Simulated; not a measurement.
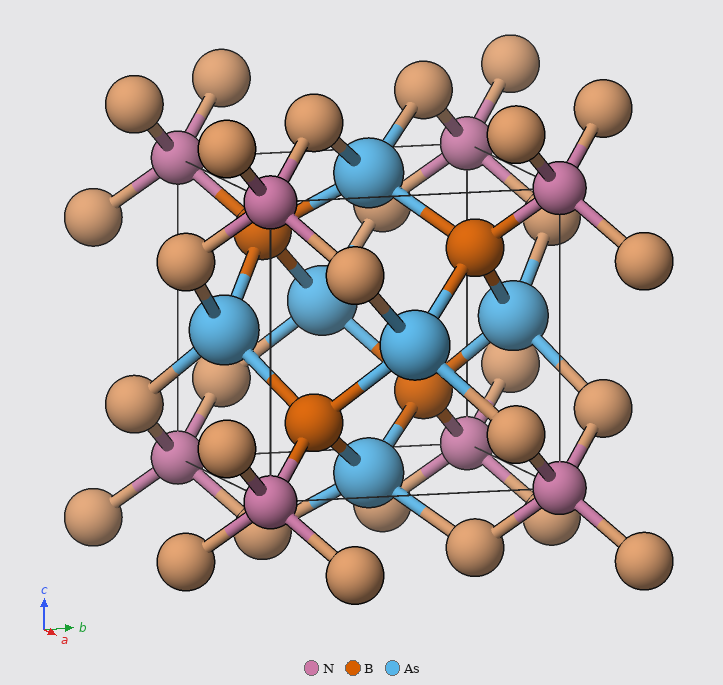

A ball-and-stick rendering, viewed slightly off an axis. The lines enclose the conventional unit cell; boundary atoms appear with their images. The bonded neighbours beyond the faces are included, in fainter colours.

B₄As₃N, space group P-43m (No. 215), a = 4.515 Å, b = 4.515 Å, c = 4.515 Å, α = 90.00°, β = 90.00°, γ = 90.00°. Origin of the cell: a structure type filled with these elements by a generator (whether the compound takes this form wasn't checked). Earlier steps of the study, as a rule a relaxation of our own, may have changed the cell and positions, so they can lie some per cent off the listed ones. A calculation with the program used it as input.

This one geometry was computed with an electronic-structure code (DFT, plane waves, PAW) at five levels of theory: HSE06, PBE0, PBE, r2SCAN and PBE with spin-orbit coupling. It was relaxed beforehand with r2SCAN.

Q: Which level gives the highest pressure at this volume, and what does that say about its equilibrium volume?

A: Highest: PBE (2.2 GPa) and PBE with spin-orbit coupling (2.2 GPa), which points to the largest equilibrium volume. Lowest, with the smallest volume: HSE06 (-1.7 GPa) and PBE0 (-1.8 GPa). Levels within 0.5 GPa of each other can't be told apart.

Q: How does the band gap change with the level of theory?

A: PBE with spin-orbit coupling: a gap of 0.17 eV, indirect; PBE: a gap of 0.24 eV, indirect; r2SCAN: a gap of 0.30 eV, indirect; HSE06: a gap of 0.96 eV, indirect; PBE0: a gap of 1.65 eV, indirect.

Q: Collect the results in a table.

A:
| level | cutoff (eV) | k-mesh of the run's cell | gap (eV) | pressure (GPa) |
| --- | --- | --- | --- | --- |
| HSE06 | 420 | 4×4×4 | 0.96 | -1.7 |
| PBE0 | 420 | 4×4×4 | 1.65 | -1.8 |
| PBE | 420 | 6×6×6 | 0.24 | 2.2 |
| r2SCAN | 500 | 6×6×6 | 0.30 | 0.0 |
| PBE with spin-orbit coupling | 420 | 6×6×6 | 0.17 | 2.2 |

Gaps are taken on the k-mesh, the band path or extra points of each run.

Run times: 5 timed runs behind this (inputs of 8 atoms) took 4.9 to 46 s of wall time each (median 14 s), on 4 threads of Arm Neoverse V1. Among them: PBE band structure, 4.9 s; r2SCAN single point, 5.5 s; HSE06 single point, 46 s; PBE0 single point, 46 s. Launch command: `dft run input.yaml --threads 4 --pin off --max-ram 6451MiB --backend cpu --events-out ev --progress --plain --runs-dir out`. The times give a sense of scale, and aren't a controlled comparison. The hosts were shared, and the program was a development build.
